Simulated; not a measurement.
Single-point calculation, with input and output: AlCuAs

AlCuAs (slab, 3 atoms in the cell), computed with DFT PBE+D3(BJ), scalar-relativistic, plane waves, PAW, PAW set soft_1, spin-polarised.

Figures and captions count atoms from 1; the log counts them from 0 in places.

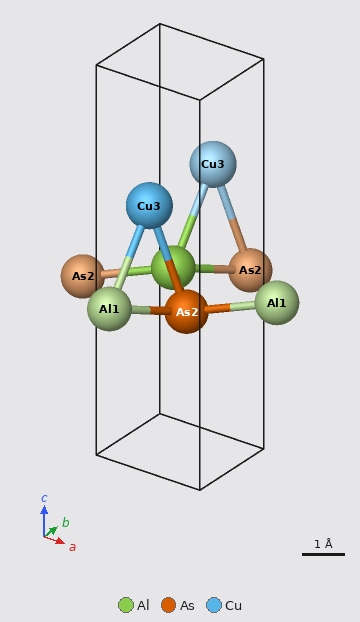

Fig. 1: The input geometry (ball-and-stick view of the cell of the calculation, with the vacuum cut short, seen slightly off an axis; neighbours outside the cell are drawn fainter; atoms are numbered from 1 in the order of the input).

## Summary

- outcome: converged
- electrons treated: 37
- free energy: −12017.3139 eV
- work function, top face: 4.38 eV
- work function, bottom face: 4.26 eV
- Fermi energy: −1.151 eV
- gap on the k-point mesh: none (metallic)
- net moment of the cell: 0.43 μB
- integrated absolute moment: 0.44 μB
- work function (upper face): 4.38 eV
- largest force (length of the vector): 1.101 eV/Å
- hardware: 1 thread of Arm Neoverse N1, 98 GiB of memory available, shared host
- wall time: 2.2 min
- peak memory: 0.65 GiB

## The input
```yaml
crystal:
  lattice:
    - [4.0381638224, 0.0, 0.0]
    - [-2.0190819112, 3.4971524548, 0.0]
    - [0.0, 0.0, 17.4586387598]
  atoms:
    - { symbol: Al, position: [0.3333333333, 0.6666666667, 0.2553829552] }
    - { symbol: As, position: [0.6666666667, 0.3333333333, 0.2291129369] }
    - { symbol: Cu, position: [0.4444444444, 1.1111111111, 0.3813950705], spin: 1.0 }
basis:
  ecutwfc: 420
kpoints:
  mp_grid: { grid: [9, 9, 1] }
hamiltonian:
  xc: pbe
  pseudopotentials: { kind: paw, paw: { folder: soft_1 } }
  dispersion: d3bj
scf:
  occupations: { method: gaussian, width: 0.05 }
output:
  forces: true
  eigenvalues: true
  populations: true
magnetization:
  spin_polarized: true
efield:
  axis: 3
  dipole_correction: true
  ramp_width: 0.04
```

Command:
```bash
dft run input.yaml --threads 1 --pin off --max-ram 3072MiB --backend cpu --events-out ev --progress --plain --runs-dir out
```

## Log
```
Engine: dft, aarch64-unknown-linux-gnu
Pseudopotentials: kind: paw
Pseudopotential: Al, paw, valence charge 3, recommended cutoff 420 eV (normal), [file]
Pseudopotential: As, paw, valence charge 15, recommended cutoff 420 eV (normal), [file]
Pseudopotential: Cu, paw, valence charge 19, recommended cutoff 420 eV (normal), [file]
Functional definition: PBE
  parameter kappa = 0.804
  parameter beta = 0.06672455060314922
  exchange = pbe_x(kappa = kappa, mu = beta*pi^2/3)
  correlation = pbe_c(beta = beta)
Crystal: 3 atoms, lattice volume = 246.552 Å³
Basis set: ecut = 420 eV, 4847 PW (Γ), exchange–correlation on 54×54×240 points (8 copies of the dense FFT grid, shifted against one another)
Bands: 23, of which v1, the nominal top of the filled ones, is band 19 counted from 1 (18 counted from 0)
Symmetry: 1 space group operations
k-points: 41 of 81 (time reversal used)
Non-local potential: Al, projectors of the file, l = 0: 2, l = 1: 2, l = 2: 1
Non-local potential: As, projectors of the file, l = 0: 2, l = 1: 2, l = 2: 3, l = 3: 1
Non-local potential: Cu, projectors of the file, l = 0: 3, l = 1: 2, l = 2: 3, l = 3: 1
PAW form: soft (Blöchl's): semilocal exchange-correlation on the pseudo side does not see the compensation charge
PAW one-centre angular grid: Al, 110 points (default); XC on 64 Gauss nodes
PAW one-centre angular grid: As, 590 points (default); XC on 64 Gauss nodes
PAW one-centre angular grid: Cu, 590 points (default); XC on 64 Gauss nodes
Initial density: superposition of atomic densities (neutral atoms: chi_scale 0, normalization atom)
Starting moments: Σ|m| = 1 μB on 1 of 3 sites
Initial wavefunctions: pseudopotential atomic-orbital guess
Functional: x = pbe(κ = 0.804, μ = 0.2195149727645171), c = pbe(β = 0.06672455060314922)
SCF iter   1: F=—  HF=-12018.170484 eV  |F-HF|=—  |Δ(HF+E_count)|=         —  Δρ=4.43e-2 (↑4.43e-2 ↓2.37e-2)  dr2=1.29e1  dr2_m=3.40e-1  M=0.799 μB ∫|m|=0.854 μB  β_m=0.30  ethr=3.10e-3  p=-0.000 e·Å  D=-4.03e-6 V/Å  ΔV_dip=0.00 eV  dr2_dipole=1.04e0  V_vac-E_F(+/−)=4.58/4.58 eV  ⟨swp⟩=7.8  Hψ=10445  notcnv=0
efield: sawtooth ramp at fractional position 0.7853 (placed from the atoms, in the widest stretch of the axis that holds none; the zero of the levels goes with the place), width 0.0400; the density the first Hamiltonian is built on has a dipole p = -0.000 e·Å; the dipole correction subtracts the counter field D = -4.03e-6 V/Å, which shifts the + side's vacuum level by +0.00 eV against the − side's; the planar-averaged density in the ramp window peaks in size at 6.5e-6 e/Å³
preconditioner: auto → LDOS  [metal: Δε(μ)=0.013 eV  Ē_g=5.793 eV  σ=0.050 eV  W_gap=0.14  n_scr=40 (ndim 8)  ℏωp=10.3 eV  f_vac=0.638  D(μ)=2.51/eV (n_scr^D=6)]
spin=Collinear: LDOS preconditioning applied to the charge; magnetization (m = ρ↑ − ρ↓) channel mixes plain (no charge-response kernel on spin).
SCF iter   2: F=—  HF=-12017.505950 eV  |F-HF|=—  |Δ(HF+E_count)|=   6.65e-1  Δρ=3.07e-2 (↑3.07e-2 ↓1.12e-2)  dr2=3.39e0  dr2_m=8.08e-1  M=0.509 μB ∫|m|=0.529 μB  β_m=0.30  ethr=3.10e-3  p=-0.014 e·Å  D=-1.01e-2 V/Å  ΔV_dip=0.18 eV  dr2_dipole=4.41e-1  V_vac-E_F(+/−)=4.58/4.40 eV  ⟨swp⟩=2.0  Hψ=3344  notcnv=0  defer=17  κ⁻¹=1.0e0(r=1)
SCF iter   3: F=—  HF=-12017.343667 eV  |F-HF|=—  |Δ(HF+E_count)|=   1.62e-1  Δρ=2.57e-2 (↑2.57e-2 ↓8.05e-3)  dr2=1.91e0  dr2_m=5.59e-1  M=0.438 μB ∫|m|=0.455 μB  β_m=0.30  ethr=3.10e-3  p=-0.023 e·Å  D=-1.67e-2 V/Å  ΔV_dip=0.29 eV  dr2_dipole=2.55e-1  V_vac-E_F(+/−)=4.39/4.09 eV  ⟨swp⟩=2.2  Hψ=2333  notcnv=0  defer=17  κ⁻¹=5.0e-2(r=2)
SCF iter   4: F=—  HF=-12017.249322 eV  |F-HF|=—  |Δ(HF+E_count)|=   9.43e-2  Δρ=1.91e-2 (↑1.91e-2 ↓9.13e-3)  dr2=6.58e-1  dr2_m=4.13e-1  M=0.414 μB ∫|m|=0.423 μB  β_m=0.30  ethr=3.10e-3  p=-0.032 e·Å  D=-2.33e-2 V/Å  ΔV_dip=0.41 eV  dr2_dipole=9.16e-2  V_vac-E_F(+/−)=4.22/3.82 eV  ⟨swp⟩=2.1  Hψ=2762  notcnv=0  defer=12  κ⁻¹=2.1e-3(r=3)
SCF iter   5: F=—  HF=-12017.256001 eV  |F-HF|=—  |Δ(HF+E_count)|=   6.68e-3  Δρ=1.28e-2 (↑1.11e-2 ↓1.28e-2)  dr2=4.54e-2  dr2_m=3.14e-1  M=0.379 μB ∫|m|=0.385 μB  β_m=0.30  ethr=1.78e-3  p=-0.027 e·Å  D=-1.99e-2 V/Å  ΔV_dip=0.35 eV  dr2_dipole=4.51e-3  V_vac-E_F(+/−)=4.27/3.93 eV  ⟨swp⟩=2.5  Hψ=2831  notcnv=0  defer=10  κ⁻¹=1.9e-4(r=4)
SCF iter   6: F=—  HF=-12017.293849 eV  |F-HF|=—  |Δ(HF+E_count)|=   3.78e-2  Δρ=1.12e-2 (↑1.12e-2 ↓5.74e-3)  dr2=7.93e-2  dr2_m=1.61e-1  M=0.389 μB ∫|m|=0.395 μB  β_m=0.30  ethr=1.23e-4  p=-0.018 e·Å  D=-1.34e-2 V/Å  ΔV_dip=0.23 eV  dr2_dipole=6.88e-3  V_vac-E_F(+/−)=4.28/4.05 eV  ⟨swp⟩=2.4  Hψ=3754  notcnv=0  defer=8  κ⁻¹=2.8e-5(r=5)
SCF iter   7: F=—  HF=-12017.300200 eV  |F-HF|=—  |Δ(HF+E_count)|=   6.35e-3  Δρ=7.89e-3 (↑7.89e-3 ↓5.35e-3)  dr2=1.78e-2  dr2_m=9.87e-2  M=0.386 μB ∫|m|=0.391 μB  β_m=0.30  ethr=1.23e-4  p=-0.014 e·Å  D=-1.02e-2 V/Å  ΔV_dip=0.18 eV  dr2_dipole=1.56e-3  V_vac-E_F(+/−)=4.31/4.13 eV  ⟨swp⟩=2.4  Hψ=2609  notcnv=0  defer=8  κ⁻¹=2.2e-5(r=6)
SCF iter   8: F=—  HF=-12017.305099 eV  |F-HF|=—  |Δ(HF+E_count)|=   4.90e-3  Δρ=5.55e-3 (↑5.55e-3 ↓4.65e-3)  dr2=2.65e-3  dr2_m=5.86e-2  M=0.388 μB ∫|m|=0.392 μB  β_m=1.20  ethr=4.80e-5  p=-0.011 e·Å  D=-7.92e-3 V/Å  ΔV_dip=0.14 eV  dr2_dipole=9.02e-5  V_vac-E_F(+/−)=4.32/4.18 eV  ⟨swp⟩=2.0  Hψ=2386  notcnv=0  defer=8
Mixer restart at iter 8: flushing history
spin-set hold released at iteration 8 (site moments contracting): the magnetisation degrees of freedom join the quasi-Newton model from the next iteration; the mixer history was flushed
SCF iter   9: F=—  HF=-12017.291817 eV  |F-HF|=—  |Δ(HF+E_count)|=   1.33e-2  Δρ=6.37e-4 (↑6.37e-4 ↓5.84e-4)  dr2=6.09e-4  dr2_m=7.45e-4  M=0.410 μB ∫|m|=0.416 μB  β_m=0.30  ethr=7.17e-6  p=-0.010 e·Å  D=-7.70e-3 V/Å  ΔV_dip=0.13 eV  dr2_dipole=2.07e-5  V_vac-E_F(+/−)=4.33/4.20 eV  ⟨swp⟩=2.0  Hψ=3706  notcnv=0  defer=8
density mixer auto → msr1: a metal under ldos (density of states about μ 0.73 of a free-electron gas's, 40 screened modes)
SCF iter  10: F=—  HF=-12017.302969 eV  |F-HF|=—  |Δ(HF+E_count)|=   1.12e-2  Δρ=2.93e-4 (↑1.70e-4 ↓2.93e-4)  dr2=4.53e-4  dr2_m=6.34e-5  M=0.412 μB ∫|m|=0.418 μB  β_m=0.65  ethr=1.65e-6  p=-0.010 e·Å  D=-7.36e-3 V/Å  ΔV_dip=0.13 eV  dr2_dipole=1.57e-5  V_vac-E_F(+/−)=4.34/4.21 eV  ⟨swp⟩=2.0  Hψ=2883  notcnv=0  defer=8
SCF iter  11: F=—  HF=-12017.312435 eV  |F-HF|=—  |Δ(HF+E_count)|=   9.47e-3  Δρ=7.59e-4 (↑6.42e-4 ↓7.59e-4)  dr2=2.76e-3  dr2_m=2.00e-5  M=0.421 μB ∫|m|=0.427 μB  β_m=0.44  ethr=1.22e-6  p=-0.010 e·Å  D=-7.11e-3 V/Å  ΔV_dip=0.12 eV  dr2_dipole=1.25e-6  V_vac-E_F(+/−)=4.36/4.24 eV  ⟨swp⟩=2.0  Hψ=3413  notcnv=0  defer=8
SCF iter  12: F=—  HF=-12017.313767 eV  |F-HF|=—  |Δ(HF+E_count)|=   1.33e-3  Δρ=1.89e-4 (↑1.08e-4 ↓1.89e-4)  dr2=1.16e-4  dr2_m=1.03e-5  M=0.424 μB ∫|m|=0.430 μB  β_m=0.72  ethr=1.22e-6  p=-0.009 e·Å  D=-6.60e-3 V/Å  ΔV_dip=0.12 eV  dr2_dipole=3.15e-8  V_vac-E_F(+/−)=4.37/4.25 eV  ⟨swp⟩=2.0  Hψ=3433  notcnv=0  defer=8
SCF iter  13: F=—  HF=-12017.313889 eV  |F-HF|=—  |Δ(HF+E_count)|=   1.22e-4  Δρ=3.84e-5 (↑2.60e-5 ↓3.84e-5)  dr2=2.71e-6  dr2_m=2.12e-6  M=0.426 μB ∫|m|=0.432 μB  β_m=0.86  ethr=3.15e-7  p=-0.009 e·Å  D=-6.48e-3 V/Å  ΔV_dip=0.11 eV  dr2_dipole=7.74e-8  V_vac-E_F(+/−)=4.37/4.26 eV  ⟨swp⟩=2.0  Hψ=3297  notcnv=0  defer=8
SCF iter  14: F=—  HF=-12017.313913 eV  |F-HF|=—  |Δ(HF+E_count)|=   2.35e-5  Δρ=1.23e-5 (↑1.23e-5 ↓9.37e-6)  dr2=1.17e-6  dr2_m=6.15e-8  M=0.427 μB ∫|m|=0.433 μB  β_m=0.79  ethr=7.34e-9  p=-0.009 e·Å  D=-6.50e-3 V/Å  ΔV_dip=0.11 eV  dr2_dipole=8.28e-8  V_vac-E_F(+/−)=4.38/4.26 eV  ⟨swp⟩=2.1  Hψ=3014  notcnv=0  defer=8
SCF iter  15: F=—  HF=-12017.313913 eV  |F-HF|=—  |Δ(HF+E_count)|=   2.74e-7  Δρ=5.36e-6 (↑4.42e-6 ↓5.36e-6)  dr2=2.10e-7  dr2_m=1.12e-8  M=0.427 μB ∫|m|=0.433 μB  β_m=0.78  ethr=3.15e-9  p=-0.009 e·Å  D=-6.50e-3 V/Å  ΔV_dip=0.11 eV  dr2_dipole=1.56e-8  V_vac-E_F(+/−)=4.38/4.26 eV  ⟨swp⟩=2.1  Hψ=2609  notcnv=0  defer=8
SCF iter  16: F=—  HF=-12017.313913 eV  |F-HF|=—  |Δ(HF+E_count)|=   6.57e-8  Δρ=1.38e-6 (↑1.06e-6 ↓1.38e-6)  dr2=1.85e-8  dr2_m=7.26e-10  M=0.427 μB ∫|m|=0.433 μB  β_m=0.82  ethr=2.70e-10  p=-0.009 e·Å  D=-6.50e-3 V/Å  ΔV_dip=0.11 eV  dr2_dipole=3.23e-9  V_vac-E_F(+/−)=4.38/4.26 eV  ⟨swp⟩=6.9  Hψ=7982  notcnv=0
SCF iter  17: F=-12017.313913 eV  HF=-12017.313913 eV  |F-HF|=1.42e-9  |Δ(HF+E_count)|=   8.32e-9  Δρ=3.21e-7 (↑3.21e-7 ↓2.22e-7)  dr2=1.10e-9  dr2_m=2.55e-11  M=0.427 μB ∫|m|=0.433 μB  ethr=5.00e-11  p=-0.009 e·Å  D=-6.50e-3 V/Å  ΔV_dip=0.11 eV  dr2_dipole=2.17e-10  V_vac-E_F(+/−)=4.38/4.26 eV  ⟨swp⟩=3.7  Hψ=5627  notcnv=0
SCF 1 converged in 17 iterations: F = -12017.313913 eV  dr2 = 1.10e-9
  greatest PAW one-centre occupation: 1.000 electrons in one spin orbital (limit 2), on the Cu atom at site 2 (counted from 0), in its partial waves of l = 0
```

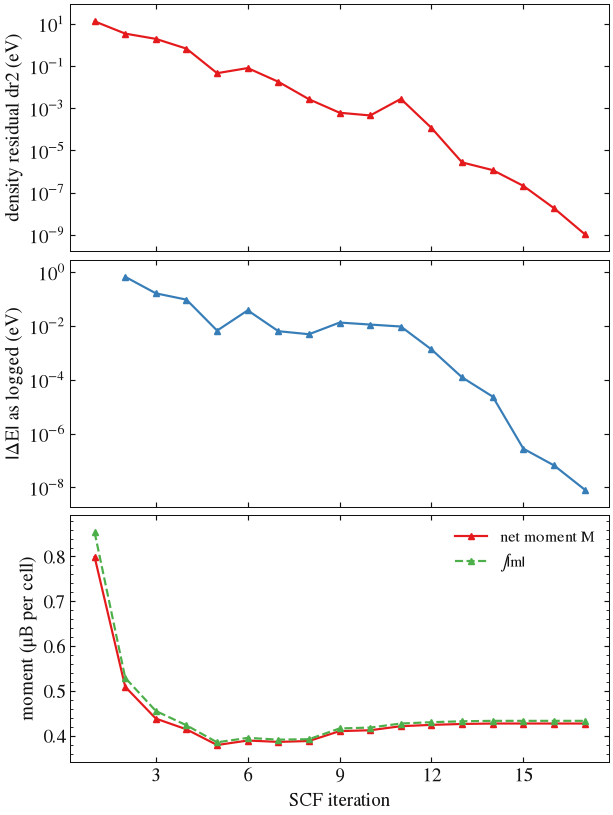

Fig. 2: Convergence of the self-consistent field: density residual dr2, size of the energy change and magnetic moment against the SCF iteration. The residual comes down, with one marked jump up, by a factor of about 6, at step 11. The net moment goes from 0.8 to 0.4 μB per cell.

```
SCF converged after 17 iterations
Magnetization: 0.4268 μB (18.7134 up, 18.2866 down)
Absolute magnetization: 0.4355 μB (∫|ρ↑−ρ↓|, with the PAW one-centre terms)
Spin contamination: 0.0010 ħ² per cell (⟨S²⟩ above its minimum at these occupations)
Per-site moments (μB) at R_I (Å): [(0.015509389124534378, 0.9801488294729742), (0.04984281715575719, 0.9801488294729742), (0.09331733049365049, 1.126444940820088)]
Free energy (F): -12017.313913 eV
Harris-Foulkes:  -12017.313913 eV  (|F-HF|=1.42e-9)
Internal energy: -12017.311995 eV  (E = F + TS)
E sigma→0 (E₀):  -12017.312954 eV
Entropy (-TS):   -0.001918 eV (-0.639 meV/atom)
Fermi energy:    -1.150559 eV
Dipole field:    D = -0.006482 V/Å  (p = -0.008832 e·Å, saw-weighted, corrected)
Work function:   Φ+ = 4.3779 eV   Φ− = 4.2647 eV
Levels:          The Fermi level and band energies are counted from a zero that moves with the ramp; work functions are not
--- Per-component energies (eV) ---
  E_band       = -1102.387927
  E_kinetic    = 377.755843
  E_local      = -22378.554953  (includes V_loc(G=0)·N_el)
  E_nonlocal   = 522.207210
  E_hartree    = 10719.911630
  E_xc         = -171.578699
  E_vxc        = -184.404712  (∫ρ·V_xc dr)
  E_paw        = -4309.786669  (= ΣΔE_a)
  E_vpaw       = -879.234122  (= ΣTr[D̂ρ^β])
  E_aug_tail   = 0.000988  (compensation charges beyond the density's cutoff)
  E_efield     = 0.000029  (sawtooth field / dipole correction)
  E_vefield    = 0.017592  (∫n·V_field dr)
  E_ewald      = 3223.259809
  E_disp       = -0.527183  (pairwise vdW)
  E_smearing   = -0.001918  (= −TS)
  E_closure    = -0.000000  (closes the sum)
  Σ components = -12017.313913   (vs F -12017.313913, Δ=0.00e0)
--- Forces (eV/Å), atoms counted from 1 ---
  atom   1  Al    -0.11576758     0.18301048     1.07987130
  atom   2  As    -0.04256923    -0.12107369    -0.11030214
  atom   3  Cu     0.15833807    -0.06193925    -0.96958201
  max |Σ_I F_I| component: 1.28e-5 eV/Å
--- Band table (eV; the first three rows and the last of 82) ---
  k-point 0 ↑: bands = ["-112.8210", "-70.3151", "-70.2260", "-70.1499", "-36.8046", "-36.7954", "-36.7885", "-36.7682", "-36.7603", "-13.5187", "-5.7063", "-3.5907", "-3.3994", "-3.2205", "-3.0689", "-3.0001", "-2.7920", "-2.7240", "-1.9643", "-0.4201", "1.7502", "2.2797", "2.2989"]
  k-point 1 ↑: bands = ["-112.8210", "-70.3151", "-70.2260", "-70.1499", "-36.8046", "-36.7953", "-36.7884", "-36.7681", "-36.7603", "-13.4213", "-5.6281", "-4.1699", "-3.4601", "-3.2697", "-3.0738", "-3.0172", "-2.9430", "-2.8081", "-1.8696", "0.2614", "1.7660", "2.2505", "2.6869"]
  k-point 2 ↑: bands = ["-112.8210", "-70.3151", "-70.2260", "-70.1499", "-36.8046", "-36.7953", "-36.7883", "-36.7679", "-36.7604", "-13.1484", "-5.8675", "-4.8899", "-3.7487", "-3.2052", "-3.1377", "-3.0134", "-2.9899", "-2.8626", "-1.5778", "0.4911", "1.4104", "2.5715", "3.2214"]
  k-point 40 ↓: bands = ["-112.7896", "-70.2720", "-70.1911", "-70.1275", "-36.7875", "-36.7806", "-36.7736", "-36.7622", "-36.7522", "-12.4791", "-7.2247", "-4.6721", "-4.0493", "-3.2184", "-3.0364", "-2.9402", "-2.8898", "-2.7057", "-0.8277", "0.5312", "0.8759", "2.4596", "3.4950"]
--- Löwdin populations: 3 sites ---
  site symbol       q [e]    m [muB]
     0     Al      2.7417     0.0856
     1     As     15.3358     0.1324
     2     Cu     18.7780     0.1860
  spilling = 0.003905 (of n_electrons = 37.000000)
```

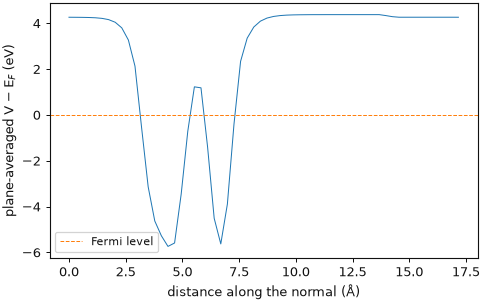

Fig. 3: Plane average of the electrostatic potential energy of an electron across the cell, from the Fermi level. The vacuum level lies 4.38 eV above the Fermi level on the upper side and 4.26 eV on the lower.

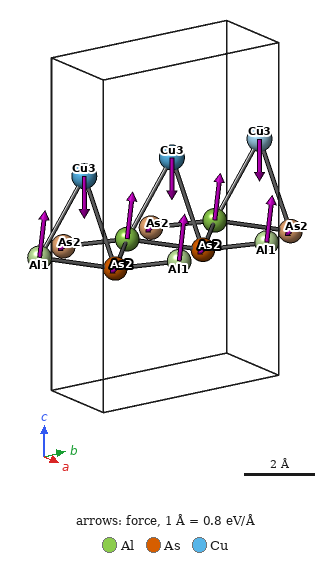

Fig. 4: Forces on the atoms as pink arrows (ball-and-stick view of the 1 × 2 repeat of the cell, with the vacuum cut short, seen slightly off an axis; neighbours outside the cell are drawn fainter; atoms are numbered from 1 in the order of the input). The largest act on Al1 (1.10 eV/Å); Cu3 (0.98 eV/Å). The geometry is not a stationary point of this energy.
